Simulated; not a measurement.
# Molecular dynamics, with input and output: AlH$_{3}$O$_{2}$F$_{2}$ (part 1 of 5)

AlH$_{3}$O$_{2}$F$_{2}$, computed with RKS PBE0-D4/6-31G*.

It belongs to a series of runs on one base structure; here: dynamics from the highest image of the converged band.

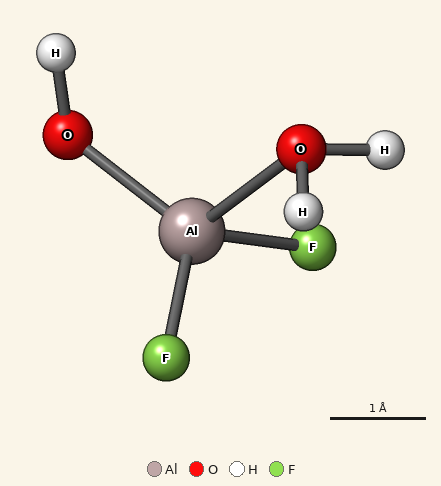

*The input geometry (ball-and-stick view, seen at a tilt). Sticks mark near contacts.*

Bond lengths as drawn: Al–F 1.67 Å, Al–O 1.70 to 1.99 Å and H–O 0.96 to 0.97 Å.

Input:
```yaml
crystal:
  periodic: [false, false, false]
  atoms:
    - { symbol: Al, position_ang: [0.039985, 0.519056, -0.133596] }
    - { symbol: O, position_ang: [0.030389, -0.05501, 1.769932] }
    - { symbol: H, position_ang: [-0.865655, -0.415272, 1.887518] }
    - { symbol: O, position_ang: [1.32684, -0.213828, -0.975608] }
    - { symbol: H, position_ang: [1.939239, -0.819072, -0.553161] }
    - { symbol: F, position_ang: [-1.515843, -0.028613, -0.378977] }
    - { symbol: F, position_ang: [0.145316, 2.130868, 0.28058] }
    - { symbol: H, position_ang: [0.058131, 0.788471, 2.25421] }
basis:
  gaussian: { orbitals: "6-31G*" }
hamiltonian:
  xc: pbe0
  dispersion: d4
md:
  timestep: 0.5
  n_steps: 200
  ensemble: nve
  temperature: 100.0
  initial_velocities: maxwell_boltzmann
  seed: 11480
```

Run on 2 threads of AMD EPYC (Zen 5), 24 GiB of memory available, shared host.

Launch command:
```bash
dft run input.yaml --threads 2 --pin off --max-ram 3072MiB --backend cpu --events-out ev --progress --plain --runs-dir out
```

What the program printed:
```
Engine: dft, x86_64-unknown-linux-gnu
Functional definition: PBE0
  parameter a = 0.25
  parameter kappa = 0.804
  parameter beta = 0.06672455060314922
  exchange = (1 - a)*pbe_x(kappa = kappa, mu = beta*pi^2/3) + a*exact_x
  correlation = pbe_c(beta = beta)
812 factors; integrals over basis functions are off by at most 3.0e-4 eV
mean field evaluation 1: about -16157.5290 eV, gradient 7.5e1 eV
mean field evaluation 2: about -16147.9524 eV, gradient 1.1e2 eV
mean field evaluation 4: about -16166.3441 eV, gradient 3.7e0 eV
mean field evaluation 8: about -16166.3811 eV, gradient 1.3e-1 eV
mean field -16166.38112390 eV, -594.1035483366 hartree, gradient 6.7e-6 eV, S^2 0.000000; 0 other end points of the search recorded, 0 dependent functions left out
the calculation of the forces begins
reference -16166.38116065 eV, -594.1035496873 hartree; 25, 25 occupied and 60, 60 virtual orbitals, 812 factors
md step     0: t =     0.00 fs  T =   100.0 K  F+E_penalty+E_count = -16166.48256066 eV  E_kin = 0.077556 eV  conserved = -16166.40500466 eV  (24 SCF iters)
these checks for a lower state are left out or cut short: starts, cluster_reference, orbital_swaps, neighbouring_geometries, increment
812 factors; integrals over basis functions are off by at most 3.0e-4 eV
mean field evaluation 16: about -16166.3621 eV, gradient 6.3e-1 eV
mean field -16166.37917058 eV, -594.1034765536 hartree, gradient 8.0e-5 eV, S^2 0.000000; 0 other end points of the search recorded, 0 dependent functions left out
the calculation of the forces begins
reference -16166.37920733 eV, -594.1034779040 hartree; 25, 25 occupied and 60, 60 virtual orbitals, 812 factors
md step     1: t =     0.50 fs  T =    97.5 K  F+E_penalty+E_count = -16166.48059743 eV  E_kin = 0.075655 eV  conserved = -16166.40494278 eV  (26 SCF iters)
[... from here on the SCF iterations and repeated set-up lines of each step are left out, up to the last step ...]
md step     2: t =     1.00 fs  T =    91.2 K  F+E_penalty+E_count = -16166.47556146 eV  E_kin = 0.070755 eV  conserved = -16166.40480647 eV  (26 SCF iters)
md step     3: t =     1.50 fs  T =    83.7 K  F+E_penalty+E_count = -16166.46954928 eV  E_kin = 0.064886 eV  conserved = -16166.40466362 eV  (22 SCF iters)
md step     4: t =     2.00 fs  T =    77.6 K  F+E_penalty+E_count = -16166.46478288 eV  E_kin = 0.060207 eV  conserved = -16166.40457584 eV  (22 SCF iters)
md step     5: t =     2.50 fs  T =    74.9 K  F+E_penalty+E_count = -16166.46263672 eV  E_kin = 0.058061 eV  conserved = -16166.40457622 eV  (22 SCF iters)
md step     6: t =     3.00 fs  T =    75.4 K  F+E_penalty+E_count = -16166.46310899 eV  E_kin = 0.058449 eV  conserved = -16166.40466002 eV  (22 SCF iters)
md step     7: t =     3.50 fs  T =    77.5 K  F+E_penalty+E_count = -16166.46489405 eV  E_kin = 0.060107 eV  conserved = -16166.40478728 eV  (22 SCF iters)
md step     8: t =     4.00 fs  T =    78.8 K  F+E_penalty+E_count = -16166.46601776 eV  E_kin = 0.061122 eV  conserved = -16166.40489562 eV  (23 SCF iters)
md step     9: t =     4.50 fs  T =    77.2 K  F+E_penalty+E_count = -16166.46481987 eV  E_kin = 0.059896 eV  conserved = -16166.40492412 eV  (26 SCF iters)
md step    10: t =     5.00 fs  T =    72.3 K  F+E_penalty+E_count = -16166.46089319 eV  E_kin = 0.056048 eV  conserved = -16166.40484544 eV  (26 SCF iters)
md step    11: t =     5.50 fs  T =    65.5 K  F+E_penalty+E_count = -16166.45547878 eV  E_kin = 0.050787 eV  conserved = -16166.40469205 eV  (22 SCF iters)
md step    12: t =     6.00 fs  T =    59.8 K  F+E_penalty+E_count = -16166.45093882 eV  E_kin = 0.046388 eV  conserved = -16166.40455080 eV  (23 SCF iters)
md step    13: t =     6.50 fs  T =    57.9 K  F+E_penalty+E_count = -16166.44942561 eV  E_kin = 0.044913 eV  conserved = -16166.40451234 eV  (22 SCF iters)
md step    14: t =     7.00 fs  T =    60.5 K  F+E_penalty+E_count = -16166.45151948 eV  E_kin = 0.046914 eV  conserved = -16166.40460540 eV  (23 SCF iters)
md step    15: t =     7.50 fs  T =    65.8 K  F+E_penalty+E_count = -16166.45580129 eV  E_kin = 0.051027 eV  conserved = -16166.40477389 eV  (22 SCF iters)
md step    16: t =     8.00 fs  T =    70.6 K  F+E_penalty+E_count = -16166.45969104 eV  E_kin = 0.054772 eV  conserved = -16166.40491941 eV  (23 SCF iters)
md step    17: t =     8.50 fs  T =    72.2 K  F+E_penalty+E_count = -16166.46093603 eV  E_kin = 0.055968 eV  conserved = -16166.40496805 eV  (26 SCF iters)
md step    18: t =     9.00 fs  T =    69.4 K  F+E_penalty+E_count = -16166.45875758 eV  E_kin = 0.053851 eV  conserved = -16166.40490694 eV  (24 SCF iters)
md step    19: t =     9.50 fs  T =    63.6 K  F+E_penalty+E_count = -16166.45407921 eV  E_kin = 0.049302 eV  conserved = -16166.40477715 eV  (23 SCF iters)
md step    20: t =    10.00 fs  T =    57.1 K  F+E_penalty+E_count = -16166.44891127 eV  E_kin = 0.044268 eV  conserved = -16166.40464356 eV  (26 SCF iters)
md step    21: t =    10.50 fs  T =    52.6 K  F+E_penalty+E_count = -16166.44534046 eV  E_kin = 0.040776 eV  conserved = -16166.40456483 eV  (22 SCF iters)
md step    22: t =    11.00 fs  T =    51.6 K  F+E_penalty+E_count = -16166.44460082 eV  E_kin = 0.040028 eV  conserved = -16166.40457287 eV  (22 SCF iters)
md step    23: t =    11.50 fs  T =    54.0 K  F+E_penalty+E_count = -16166.44656578 eV  E_kin = 0.041903 eV  conserved = -16166.40466269 eV  (22 SCF iters)
md step    24: t =    12.00 fs  T =    58.1 K  F+E_penalty+E_count = -16166.44982954 eV  E_kin = 0.045036 eV  conserved = -16166.40479306 eV  (23 SCF iters)
md step    25: t =    12.50 fs  T =    61.2 K  F+E_penalty+E_count = -16166.45236395 eV  E_kin = 0.047465 eV  conserved = -16166.40489944 eV  (22 SCF iters)
md step    26: t =    13.00 fs  T =    61.4 K  F+E_penalty+E_count = -16166.45253199 eV  E_kin = 0.047612 eV  conserved = -16166.40492025 eV  (22 SCF iters)
md step    27: t =    13.50 fs  T =    58.3 K  F+E_penalty+E_count = -16166.45003340 eV  E_kin = 0.045202 eV  conserved = -16166.40483141 eV  (22 SCF iters)
md step    28: t =    14.00 fs  T =    53.6 K  F+E_penalty+E_count = -16166.44625011 eV  E_kin = 0.041579 eV  conserved = -16166.40467139 eV  (22 SCF iters)
md step    29: t =    14.50 fs  T =    50.4 K  F+E_penalty+E_count = -16166.44363287 eV  E_kin = 0.039102 eV  conserved = -16166.40453076 eV  (22 SCF iters)
md step    30: t =    15.00 fs  T =    51.3 K  F+E_penalty+E_count = -16166.44432000 eV  E_kin = 0.039822 eV  conserved = -16166.40449751 eV  (22 SCF iters)
md step    31: t =    15.50 fs  T =    57.0 K  F+E_penalty+E_count = -16166.44881584 eV  E_kin = 0.044222 eV  conserved = -16166.40459372 eV  (22 SCF iters)
md step    32: t =    16.00 fs  T =    65.6 K  F+E_penalty+E_count = -16166.45565902 eV  E_kin = 0.050899 eV  conserved = -16166.40475982 eV  (23 SCF iters)
md step    33: t =    16.50 fs  T =    74.0 K  F+E_penalty+E_count = -16166.46231269 eV  E_kin = 0.057412 eV  conserved = -16166.40490026 eV  (22 SCF iters)
md step    34: t =    17.00 fs  T =    79.5 K  F+E_penalty+E_count = -16166.46660875 eV  E_kin = 0.061661 eV  conserved = -16166.40494742 eV  (27 SCF iters)
md step    35: t =    17.50 fs  T =    81.1 K  F+E_penalty+E_count = -16166.46779923 eV  E_kin = 0.062907 eV  conserved = -16166.40489258 eV  (27 SCF iters)
md step    36: t =    18.00 fs  T =    79.9 K  F+E_penalty+E_count = -16166.46672093 eV  E_kin = 0.061945 eV  conserved = -16166.40477602 eV  (23 SCF iters)
md step    37: t =    18.50 fs  T =    78.0 K  F+E_penalty+E_count = -16166.46518943 eV  E_kin = 0.060531 eV  conserved = -16166.40465822 eV  (23 SCF iters)
md step    38: t =    19.00 fs  T =    78.0 K  F+E_penalty+E_count = -16166.46505191 eV  E_kin = 0.060459 eV  conserved = -16166.40459330 eV  (22 SCF iters)
md step    39: t =    19.50 fs  T =    80.9 K  F+E_penalty+E_count = -16166.46732764 eV  E_kin = 0.062717 eV  conserved = -16166.40461060 eV  (23 SCF iters)
md step    40: t =    20.00 fs  T =    86.4 K  F+E_penalty+E_count = -16166.47174114 eV  E_kin = 0.067036 eV  conserved = -16166.40470496 eV  (24 SCF iters)
md step    41: t =    20.50 fs  T =    92.8 K  F+E_penalty+E_count = -16166.47680814 eV  E_kin = 0.071972 eV  conserved = -16166.40483624 eV  (24 SCF iters)
md step    42: t =    21.00 fs  T =    97.4 K  F+E_penalty+E_count = -16166.48047466 eV  E_kin = 0.075533 eV  conserved = -16166.40494148 eV  (23 SCF iters)
md step    43: t =    21.50 fs  T =    98.2 K  F+E_penalty+E_count = -16166.48110626 eV  E_kin = 0.076146 eV  conserved = -16166.40496037 eV  (27 SCF iters)
md step    44: t =    22.00 fs  T =    94.8 K  F+E_penalty+E_count = -16166.47841294 eV  E_kin = 0.073543 eV  conserved = -16166.40486981 eV  (26 SCF iters)
md step    45: t =    22.50 fs  T =    89.1 K  F+E_penalty+E_count = -16166.47378216 eV  E_kin = 0.069074 eV  conserved = -16166.40470827 eV  (22 SCF iters)
md step    46: t =    23.00 fs  T =    84.0 K  F+E_penalty+E_count = -16166.46967284 eV  E_kin = 0.065109 eV  conserved = -16166.40456423 eV  (22 SCF iters)
md step    47: t =    23.50 fs  T =    82.2 K  F+E_penalty+E_count = -16166.46827011 eV  E_kin = 0.063747 eV  conserved = -16166.40452266 eV  (21 SCF iters)
md step    48: t =    24.00 fs  T =    84.6 K  F+E_penalty+E_count = -16166.47021100 eV  E_kin = 0.065606 eV  conserved = -16166.40460477 eV  (21 SCF iters)
md step    49: t =    24.50 fs  T =    89.6 K  F+E_penalty+E_count = -16166.47426572 eV  E_kin = 0.069512 eV  conserved = -16166.40475395 eV  (23 SCF iters)
md step    50: t =    25.00 fs  T =    94.5 K  F+E_penalty+E_count = -16166.47817791 eV  E_kin = 0.073297 eV  conserved = -16166.40488062 eV  (26 SCF iters)
md step    51: t =    25.50 fs  T =    96.8 K  F+E_penalty+E_count = -16166.48001510 eV  E_kin = 0.075093 eV  conserved = -16166.40492206 eV  (26 SCF iters)
md step    52: t =    26.00 fs  T =    95.8 K  F+E_penalty+E_count = -16166.47914282 eV  E_kin = 0.074273 eV  conserved = -16166.40487015 eV  (26 SCF iters)
md step    53: t =    26.50 fs  T =    92.3 K  F+E_penalty+E_count = -16166.47637603 eV  E_kin = 0.071615 eV  conserved = -16166.40476136 eV  (24 SCF iters)
md step    54: t =    27.00 fs  T =    88.7 K  F+E_penalty+E_count = -16166.47342869 eV  E_kin = 0.068778 eV  conserved = -16166.40465041 eV  (23 SCF iters)
md step    55: t =    27.50 fs  T =    87.0 K  F+E_penalty+E_count = -16166.47205409 eV  E_kin = 0.067467 eV  conserved = -16166.40458699 eV  (24 SCF iters)
md step    56: t =    28.00 fs  T =    88.5 K  F+E_penalty+E_count = -16166.47325276 eV  E_kin = 0.068653 eV  conserved = -16166.40459999 eV  (24 SCF iters)
md step    57: t =    28.50 fs  T =    93.0 K  F+E_penalty+E_count = -16166.47681155 eV  E_kin = 0.072124 eV  conserved = -16166.40468798 eV  (23 SCF iters)
md step    58: t =    29.00 fs  T =    98.7 K  F+E_penalty+E_count = -16166.48133193 eV  E_kin = 0.076515 eV  conserved = -16166.40481656 eV  (23 SCF iters)
md step    59: t =    29.50 fs  T =   103.0 K  F+E_penalty+E_count = -16166.48478385 eV  E_kin = 0.079857 eV  conserved = -16166.40492637 eV  (27 SCF iters)
md step    60: t =    30.00 fs  T =   103.8 K  F+E_penalty+E_count = -16166.48543878 eV  E_kin = 0.080482 eV  conserved = -16166.40495673 eV  (26 SCF iters)
md step    61: t =    30.50 fs  T =   100.5 K  F+E_penalty+E_count = -16166.48280311 eV  E_kin = 0.077923 eV  conserved = -16166.40487988 eV  (27 SCF iters)
md step    62: t =    31.00 fs  T =    94.5 K  F+E_penalty+E_count = -16166.47802638 eV  E_kin = 0.073299 eV  conserved = -16166.40472754 eV  (26 SCF iters)
md step    63: t =    31.50 fs  T =    88.7 K  F+E_penalty+E_count = -16166.47340154 eV  E_kin = 0.068818 eV  conserved = -16166.40458331 eV  (23 SCF iters)
md step    64: t =    32.00 fs  T =    85.8 K  F+E_penalty+E_count = -16166.47109968 eV  E_kin = 0.066567 eV  conserved = -16166.40453219 eV  (23 SCF iters)
md step    65: t =    32.50 fs  T =    86.8 K  F+E_penalty+E_count = -16166.47190143 eV  E_kin = 0.067301 eV  conserved = -16166.40460005 eV  (22 SCF iters)
md step    66: t =    33.00 fs  T =    90.3 K  F+E_penalty+E_count = -16166.47480837 eV  E_kin = 0.070072 eV  conserved = -16166.40473667 eV  (26 SCF iters)
md step    67: t =    33.50 fs  T =    94.0 K  F+E_penalty+E_count = -16166.47778435 eV  E_kin = 0.072928 eV  conserved = -16166.40485654 eV  (25 SCF iters)
md step    68: t =    34.00 fs  T =    95.6 K  F+E_penalty+E_count = -16166.47903887 eV  E_kin = 0.074142 eV  conserved = -16166.40489697 eV  (25 SCF iters)
md step    69: t =    34.50 fs  T =    94.3 K  F+E_penalty+E_count = -16166.47799182 eV  E_kin = 0.073145 eV  conserved = -16166.40484720 eV  (26 SCF iters)
md step    70: t =    35.00 fs  T =    91.2 K  F+E_penalty+E_count = -16166.47545897 eV  E_kin = 0.070719 eV  conserved = -16166.40474043 eV  (26 SCF iters)
md step    71: t =    35.50 fs  T =    88.3 K  F+E_penalty+E_count = -16166.47314881 eV  E_kin = 0.068520 eV  conserved = -16166.40462901 eV  (22 SCF iters)
md step    72: t =    36.00 fs  T =    88.0 K  F+E_penalty+E_count = -16166.47283889 eV  E_kin = 0.068277 eV  conserved = -16166.40456208 eV  (22 SCF iters)
md step    73: t =    36.50 fs  T =    91.6 K  F+E_penalty+E_count = -16166.47559120 eV  E_kin = 0.071021 eV  conserved = -16166.40457025 eV  (22 SCF iters)
md step    74: t =    37.00 fs  T =    98.8 K  F+E_penalty+E_count = -16166.48126413 eV  E_kin = 0.076608 eV  conserved = -16166.40465567 eV  (23 SCF iters)
md step    75: t =    37.50 fs  T =   107.9 K  F+E_penalty+E_count = -16166.48848546 eV  E_kin = 0.083698 eV  conserved = -16166.40478785 eV  (26 SCF iters)
md step    76: t =    38.00 fs  T =   116.4 K  F+E_penalty+E_count = -16166.49514765 eV  E_kin = 0.090238 eV  conserved = -16166.40490926 eV  (26 SCF iters)
md step    77: t =    38.50 fs  T =   121.7 K  F+E_penalty+E_count = -16166.49931368 eV  E_kin = 0.094356 eV  conserved = -16166.40495784 eV  (26 SCF iters)
md step    78: t =    39.00 fs  T =   122.9 K  F+E_penalty+E_count = -16166.50017810 eV  E_kin = 0.095278 eV  conserved = -16166.40490042 eV  (25 SCF iters)
md step    79: t =    39.50 fs  T =   120.9 K  F+E_penalty+E_count = -16166.49856099 eV  E_kin = 0.093799 eV  conserved = -16166.40476195 eV  (25 SCF iters)
md step    80: t =    40.00 fs  T =   118.5 K  F+E_penalty+E_count = -16166.49651612 eV  E_kin = 0.091894 eV  conserved = -16166.40462163 eV  (25 SCF iters)
md step    81: t =    40.50 fs  T =   118.1 K  F+E_penalty+E_count = -16166.49613819 eV  E_kin = 0.091573 eV  conserved = -16166.40456516 eV  (25 SCF iters)
md step    82: t =    41.00 fs  T =   120.8 K  F+E_penalty+E_count = -16166.49828729 eV  E_kin = 0.093664 eV  conserved = -16166.40462375 eV  (25 SCF iters)
md step    83: t =    41.50 fs  T =   125.5 K  F+E_penalty+E_count = -16166.50212188 eV  E_kin = 0.097369 eV  conserved = -16166.40475295 eV  (25 SCF iters)
md step    84: t =    42.00 fs  T =   130.1 K  F+E_penalty+E_count = -16166.50574921 eV  E_kin = 0.100879 eV  conserved = -16166.40487001 eV  (26 SCF iters)
md step    85: t =    42.50 fs  T =   132.2 K  F+E_penalty+E_count = -16166.50745833 eV  E_kin = 0.102547 eV  conserved = -16166.40491165 eV  (25 SCF iters)
md step    86: t =    43.00 fs  T =   131.3 K  F+E_penalty+E_count = -16166.50668502 eV  E_kin = 0.101820 eV  conserved = -16166.40486501 eV  (25 SCF iters)
md step    87: t =    43.50 fs  T =   128.3 K  F+E_penalty+E_count = -16166.50422637 eV  E_kin = 0.099466 eV  conserved = -16166.40476070 eV  (26 SCF iters)
md step    88: t =    44.00 fs  T =   125.2 K  F+E_penalty+E_count = -16166.50177730 eV  E_kin = 0.097129 eV  conserved = -16166.40464846 eV  (25 SCF iters)
md step    89: t =    44.50 fs  T =   124.5 K  F+E_penalty+E_count = -16166.50114798 eV  E_kin = 0.096573 eV  conserved = -16166.40457534 eV  (25 SCF iters)
md step    90: t =    45.00 fs  T =   127.6 K  F+E_penalty+E_count = -16166.50350928 eV  E_kin = 0.098937 eV  conserved = -16166.40457208 eV  (25 SCF iters)
md step    91: t =    45.50 fs  T =   134.4 K  F+E_penalty+E_count = -16166.50889938 eV  E_kin = 0.104255 eV  conserved = -16166.40464443 eV  (25 SCF iters)
md step    92: t =    46.00 fs  T =   143.6 K  F+E_penalty+E_count = -16166.51613864 eV  E_kin = 0.111371 eV  conserved = -16166.40476799 eV  (25 SCF iters)
md step    93: t =    46.50 fs  T =   152.6 K  F+E_penalty+E_count = -16166.52322885 eV  E_kin = 0.118338 eV  conserved = -16166.40489124 eV  (25 SCF iters)
md step    94: t =    47.00 fs  T =   158.9 K  F+E_penalty+E_count = -16166.52817280 eV  E_kin = 0.123220 eV  conserved = -16166.40495304 eV  (25 SCF iters)
md step    95: t =    47.50 fs  T =   161.2 K  F+E_penalty+E_count = -16166.52992149 eV  E_kin = 0.125006 eV  conserved = -16166.40491560 eV  (25 SCF iters)
md step    96: t =    48.00 fs  T =   160.1 K  F+E_penalty+E_count = -16166.52894612 eV  E_kin = 0.124151 eV  conserved = -16166.40479529 eV  (25 SCF iters)
md step    97: t =    48.50 fs  T =   157.7 K  F+E_penalty+E_count = -16166.52698315 eV  E_kin = 0.122319 eV  conserved = -16166.40466396 eV  (25 SCF iters)
md step    98: t =    49.00 fs  T =   156.5 K  F+E_penalty+E_count = -16166.52595820 eV  E_kin = 0.121352 eV  conserved = -16166.40460572 eV  (25 SCF iters)
md step    99: t =    49.50 fs  T =   157.4 K  F+E_penalty+E_count = -16166.52673952 eV  E_kin = 0.122083 eV  conserved = -16166.40465609 eV  (25 SCF iters)
md step   100: t =    50.00 fs  T =   159.7 K  F+E_penalty+E_count = -16166.52860849 eV  E_kin = 0.123832 eV  conserved = -16166.40477680 eV  (25 SCF iters)
md step   101: t =    50.50 fs  T =   161.1 K  F+E_penalty+E_count = -16166.52981458 eV  E_kin = 0.124926 eV  conserved = -16166.40488888 eV  (26 SCF iters)
md step   102: t =    51.00 fs  T =   159.6 K  F+E_penalty+E_count = -16166.52874379 eV  E_kin = 0.123814 eV  conserved = -16166.40492940 eV  (25 SCF iters)
md step   103: t =    51.50 fs  T =   154.7 K  F+E_penalty+E_count = -16166.52487075 eV  E_kin = 0.119987 eV  conserved = -16166.40488366 eV  (26 SCF iters)
md step   104: t =    52.00 fs  T =   147.3 K  F+E_penalty+E_count = -16166.51899568 eV  E_kin = 0.114216 eV  conserved = -16166.40478003 eV  (25 SCF iters)
md step   105: t =    52.50 fs  T =   139.4 K  F+E_penalty+E_count = -16166.51281573 eV  E_kin = 0.108150 eV  conserved = -16166.40466597 eV  (25 SCF iters)
md step   106: t =    53.00 fs  T =   133.6 K  F+E_penalty+E_count = -16166.50817854 eV  E_kin = 0.103592 eV  conserved = -16166.40458671 eV  (25 SCF iters)
md step   107: t =    53.50 fs  T =   131.2 K  F+E_penalty+E_count = -16166.50635643 eV  E_kin = 0.101784 eV  conserved = -16166.40457260 eV  (25 SCF iters)
md step   108: t =    54.00 fs  T =   132.7 K  F+E_penalty+E_count = -16166.50756023 eV  E_kin = 0.102929 eV  conserved = -16166.40463115 eV  (25 SCF iters)
md step   109: t =    54.50 fs  T =   136.8 K  F+E_penalty+E_count = -16166.51082816 eV  E_kin = 0.106086 eV  conserved = -16166.40474178 eV  (25 SCF iters)
md step   110: t =    55.00 fs  T =   141.2 K  F+E_penalty+E_count = -16166.51436701 eV  E_kin = 0.109510 eV  conserved = -16166.40485720 eV  (25 SCF iters)
md step   111: t =    55.50 fs  T =   143.6 K  F+E_penalty+E_count = -16166.51630756 eV  E_kin = 0.111389 eV  conserved = -16166.40491870 eV  (25 SCF iters)
md step   112: t =    56.00 fs  T =   142.8 K  F+E_penalty+E_count = -16166.51561858 eV  E_kin = 0.110732 eV  conserved = -16166.40488666 eV  (25 SCF iters)
```

The PBE0-D4/6-31G* dynamics run behind this (8 atoms in its input) needed 2.3 min of wall time on 2 threads of AMD EPYC 9B45 (Zen 5). The machine was shared with other jobs. The program was a development build.
